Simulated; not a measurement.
A series of calculations on C₃H₆OS

### Relaxation

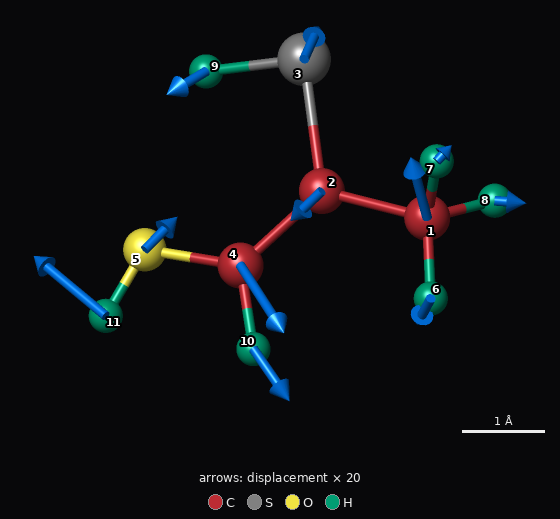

This is a relaxation of C3H6OS. The starting structure is drawn; blue arrows show the displacements, 20 times their true length. The two geometries are superimposed by the best rigid fit.

A ball-and-stick model, seen at a tilt.

The run was meant to prepare an end point of a later path (torsion) calculation, from a guessed geometry; whether the relaxed structure still is that end point isn't judged here.

Method: RKS PBE0-D4/def2-SVP. Set-up: no spin polarisation; force threshold 0.015 eV/Å; at most 40 steps.

Q: What happened in the run?

A: Over 5 geometry steps the energy falls by 6.18 kcal/mol. Largest force component: 3.2 eV/Å at the start, 0.011 eV/Å at the end. The atom that moves furthest after the best rigid fit is C4 (0.070 Å). By element the largest moves are C 0.070 Å, H 0.067 Å, S 0.038 Å, O 0.031 Å. Among the contacts that change: C4–O5 1.316 → 1.359 Å, C1–H7 1.145 → 1.103 Å, C2–S3 1.729 → 1.768 Å, C1–H6 1.072 → 1.100 Å. Among the angles between lasting bonds that change: C2–C4–O5 128.2° → 122.4°, H6–C1–H8 112.4° → 108.1°, S3–C2–C4 118.5° → 122.4°. Cost: 13 s on 2 threads of Intel(R) Xeon(R) 6975P-C (Granite Rapids), with other jobs on the host, peak memory 0.25 GiB.

### Relaxation

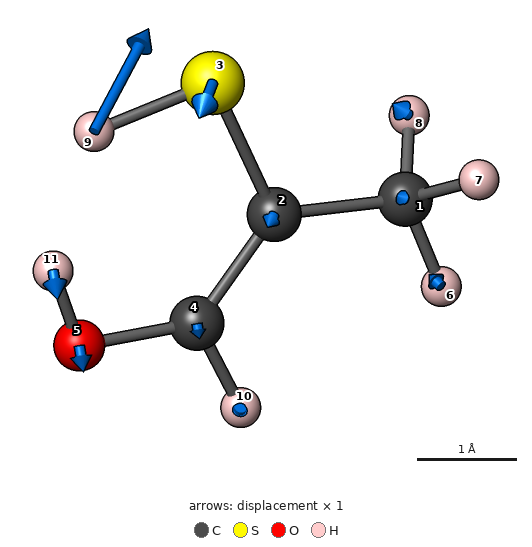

This is a relaxation of C3H6OS. The starting structure is drawn; blue arrows show the displacements, at their true length. The two geometries are superimposed by the best rigid fit.

A ball-and-stick model, seen at a tilt.

The run was meant to prepare an end point of a later path (torsion) calculation, from a guessed geometry; whether the relaxed structure still is that end point isn't judged here.

Theory: RKS PBE0-D4/def2-SVP.

Input
```yaml
crystal:
  periodic: [false, false, false]
  atoms:
    - { symbol: C, position_ang: [-1.2553, -0.1759, 1.0] }
    - { symbol: C, position_ang: [-0.0558, 0.252, 0.2544] }
    - { symbol: S, position_ang: [0.7346, 1.701, 0.7709] }
    - { symbol: C, position_ang: [0.4989, -0.463, -0.7691] }
    - { symbol: O, position_ang: [1.5646, -0.1694, -1.4826] }
    - { symbol: H, position_ang: [-1.746, -1.033, 0.5839] }
    - { symbol: H, position_ang: [-2.031, 0.6617, 0.9126] }
    - { symbol: H, position_ang: [-1.0541, -0.2887, 2.042] }
    - { symbol: H, position_ang: [1.7784, 1.6737, -0.0619] }
    - { symbol: H, position_ang: [-0.0535, -1.3753, -1.0996] }
    - { symbol: H, position_ang: [1.92837, 0.63458, -1.15909] }
basis:
  gaussian: { orbitals: def2-SVP }
hamiltonian:
  xc: pbe0
  dispersion: d4
relax:
  f_tol: 0.015
  max_steps: 40
output:
  orbitals: {}
```

Run as
```bash
dft run input.yaml --threads 2 --pin off --max-ram 3072MiB --backend cpu --events-out ev --progress --plain --runs-dir out
```

### What did the optimiser do to the structure, and how much energy did it gain?

The largest move after the best rigid fit is that of H9, 1.40 Å. Largest moves by element: H 1.40 Å, S 0.57 Å, O 0.29 Å, C 0.19 Å. Some distances before and after: C2–S3 1.729 → 1.784 Å, C1–H7 1.145 → 1.102 Å, O5–H11 0.940 → 0.977 Å, C1–H6 1.072 → 1.101 Å. Among the angles between lasting bonds that change: H6–C1–H8 112.4° → 107.7°, C2–C4–H10 116.6° → 120.9°, C2–C1–H7 107.5° → 111.5°. Among other motions, groups turn about C2–S3 by about 100°. The energy falls by 0.617 eV in 14 accepted moves (17 points after the start). Largest force component: 2.6 eV/Å at the start, 0.0043 eV/Å at the end. The line search rejected the trial steps at points 8, 12, 15 of the run, counted from 0. Cost: 31 s on 2 threads of Intel(R) Xeon(R) 6975P-C (Granite Rapids), with other jobs on the host, peak memory 0.24 GiB.

### Path

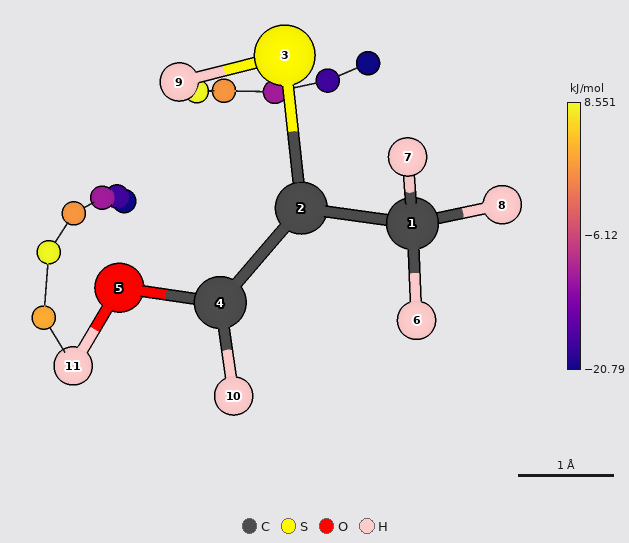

NEB run on C$_{3}$H$_{6}$OS. Images are numbered from 0 (start) to 6 (end). The start is drawn whole; smaller spheres mark the moving atoms (H) in the later images, joined by lines and coloured by the energy of the image relative to the start. A ball-and-stick model, seen at a tilt.

Method: RKS PBE0-D4/def2-SVP. Set-up: 5 movable images; climbing image; force threshold 0.03 eV/Å; iteration limit 60; starting path by image-dependent pair potential.

Describe the path and its energy.

The motion is a rotation about the C4–O5 bond by about 180°, with a turn of about 100° about C2–S3. No bond forms or breaks between the ends. The highest point, image 2, lies 8.6 kJ/mol above the start and 29.3 kJ/mol above the end; the end is at −20.8 kJ/mol relative to the start. The band is converged. At the top, the vibrational analysis gives one imaginary mode (306i cm⁻¹), as a transition state must have.
